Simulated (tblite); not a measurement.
C₂H₆O₄S₂Si: frequency calculation

- system: C₂H₆O₄S₂Si
- method: GFN2-xTB harmonic vibrations, gas phase (tblite 0.8.0)

It belongs to a series of runs on one base structure; here: H on C replaced by SO3H.

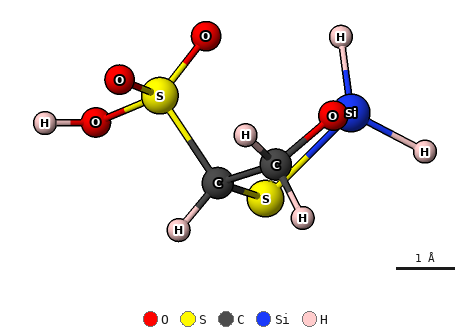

The structure as given in the input (ball-and-stick view, seen at an oblique angle).

### The input
```
{"job": {"kind": "ir", "xc": "GFN2-xTB", "basis": "xTB"}, "charge": 0, "multiplicity": 1}
O     -0.587902    -1.090870     1.467986
S     -1.343441    -0.559986     0.383090
O     -1.964147    -1.467007    -0.535406
O     -2.507935     0.373670     0.983042
C     -0.327099     0.636982    -0.534511
C      0.736210    -0.190194    -1.233669
O      1.693985    -0.613997    -0.318858
Si     1.902594     0.211125     1.069543
S      0.400390     1.721581     0.680610
H     -3.360458     0.150545     0.603683
H     -0.983892     1.171505    -1.213282
H      0.263268    -1.071577    -1.682425
H      1.225719     0.401390    -2.018471
H      1.686221    -0.601124     2.239927
H      3.162072     0.935945     0.978268
```

The first line tells a small driver script what to run in tblite; the rest is the geometry in Å.

Run on 1 CPU thread, shared host.

Run as:
```bash
OMP_NUM_THREADS=1 python <driver script> task.json out
```

### Output
```
mode    cm-1     km/mol
  1      44.9      2.05
  2     112.0     12.02
  3     129.6     11.73
  4     163.5     19.50
  5     175.5    103.89
  6     204.4      2.59
  7     257.1     11.69
  8     295.8      4.13
  9     371.2      3.97
 10     394.1     34.23
 11     439.2     61.68
 12     451.5     13.76
 13     473.4    187.64
 14     492.8     85.80
 15     604.7     21.07
 16     607.0     90.99
 17     663.0    164.77
 18     685.5     22.67
 19     743.0    364.42
 20     769.6     19.84
 21     789.6    218.66
 22     813.9    165.71
 23     873.5    119.76
 24     970.1      6.81
 25     993.1     11.61
 26    1066.1     35.30
 27    1117.8     84.31
 28    1131.2    286.96
 29    1169.8     32.77
 30    1197.3      0.26
 31    1278.6    502.22
 32    1305.8     14.78
 33    1461.2      3.75
 34    2330.1    242.15
 35    2461.4    142.64
 36    2904.2     24.06
 37    2938.2     12.71
 38    3015.1      2.84
 39    3589.2     71.33
```

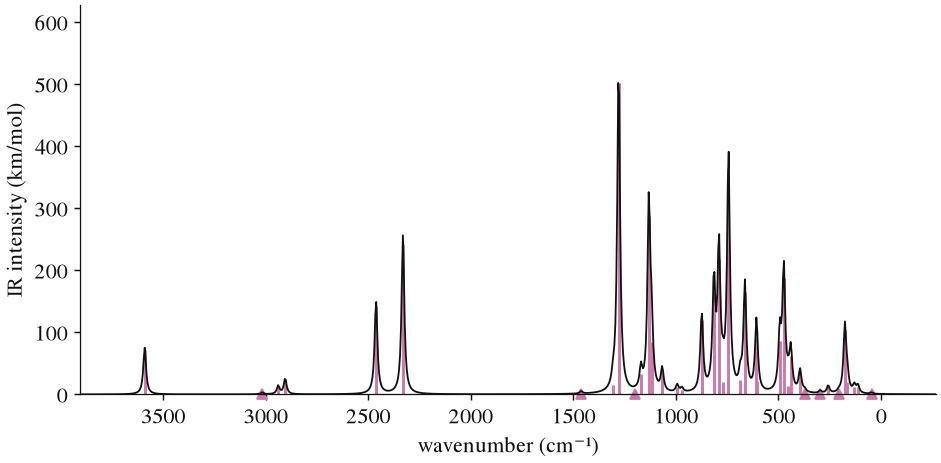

Harmonic infrared spectrum, unscaled: sticks (degenerate modes added up, dark ones marked on the axis) with a Lorentzian envelope of 16 cm⁻¹ full width, scaled to the tallest stick. 39 modes from 45 to 3589 cm⁻¹, none imaginary. The strongest line is at 1279 cm⁻¹ (502 km/mol).

### Key numbers

```json
{"quantity": "outcome", "value": "converged"}
{"quantity": "total energy", "value": "−868.6197 eV"}
{"quantity": "zero-point energy", "value": "56.4450 kcal/mol"}
{"quantity": "wall time", "value": "1.2 s"}
{"quantity": "peak memory", "value": "0.18 GiB"}
```

Hardware: one thread of Arm Neoverse N1. The machine was shared with other jobs.
